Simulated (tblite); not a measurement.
C₂H₈Br₂GeS: frequency calculation

System: C₂H₈Br₂GeS, SMILES CSC.[Br][GeH2][Br].
Method: GFN2-xTB harmonic vibrations, gas phase (tblite 0.8.0).

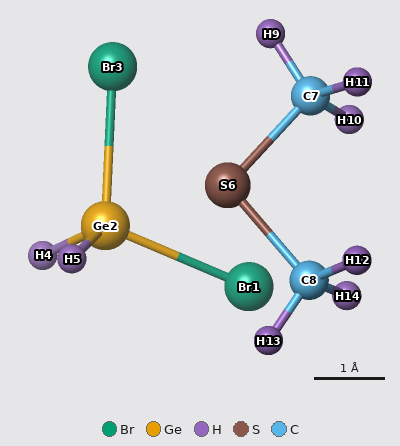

Fig. 1: The structure (ball-and-stick view, seen at a tilt; atoms are numbered from 1 in the order of the input). Sticks mark near contacts.

### Input file
```
{"job": {"kind": "ir", "xc": "GFN2-xTB", "basis": "xTB"}, "charge": 0, "multiplicity": 1}
Br    -1.787166     1.216737     0.138651
Ge    -0.030579    -0.204662     0.452192
Br     1.911167     0.987788     0.524191
H     -0.223639    -0.796960     1.838348
H      0.011567    -1.236487    -0.641304
S      0.256351     0.607187    -2.938698
C      0.771257     2.344035    -2.879475
C     -1.397161     0.831148    -3.651193
H      1.760178     2.370893    -2.433176
H      0.068363     2.906402    -2.270088
H      0.805034     2.737979    -3.891248
H     -1.299695     1.289012    -4.631497
H     -1.842823    -0.153714    -3.744701
H     -1.996490     1.451369    -2.989869
```

The first line tells a small driver script what to run in tblite; the rest is the geometry in Å.

Run on 1 CPU thread, shared host.

Command:
```bash
OMP_NUM_THREADS=1 python <driver script> task.json out
```

### What the program printed
```
mode    cm-1     km/mol
  1      21.8      2.02
  2      41.3      0.34
  3      59.1      5.08
  4      67.2      3.08
  5      76.8      1.25
  6      94.3     20.00
  7      96.5     14.06
  8     161.1      0.44
  9     183.9      3.05
 10     263.1      0.15
 11     270.5     12.60
 12     303.1      7.09
 13     450.1     65.93
 14     570.5     39.54
 15     667.1    623.95
 16     718.8      2.29
 17     744.2     12.60
 18     766.2    213.58
 19     899.9      0.61
 20     939.1      0.18
 21     974.8      6.90
 22    1012.4     18.72
 23    1320.5      0.96
 24    1326.8      3.64
 25    1442.4      1.62
 26    1445.1      7.84
 27    1450.8      8.67
 28    1452.8     12.51
 29    1822.6    207.95
 30    1937.9    279.68
 31    3018.4      6.63
 32    3021.7      5.71
 33    3027.6     19.86
 34    3029.0      2.02
 35    3059.9      1.53
 36    3062.4      7.67
ZPE 238.054  H(298)-E 272.296  G(298)-E 132.646 kJ/mol  S 468.39 J/(mol K)
```

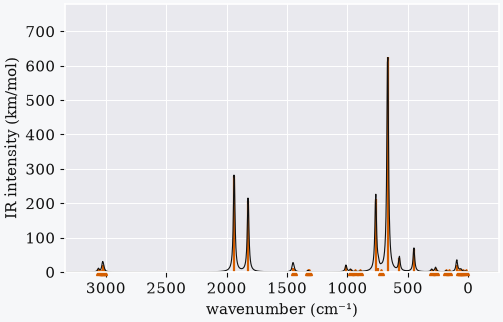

Fig. 2: Harmonic infrared spectrum, unscaled: sticks (degenerate modes added up, dark ones marked on the axis) with a Lorentzian envelope of 16 cm⁻¹ full width, scaled to the tallest stick. 36 modes from 22 to 3062 cm⁻¹, none imaginary. The strongest line is at 667 cm⁻¹ (624 km/mol).

### Results in brief

```json
{"quantity": "outcome", "value": "converged"}
{"quantity": "total energy", "value": "−593.0488 eV"}
{"quantity": "zero-point energy", "value": "56.8960 kcal/mol"}
{"quantity": "wall time", "value": "1.1 s"}
{"quantity": "peak memory", "value": "0.31 GiB"}
```

Hardware: one thread of Intel Xeon Platinum 8259CL. The machine was shared with other jobs.
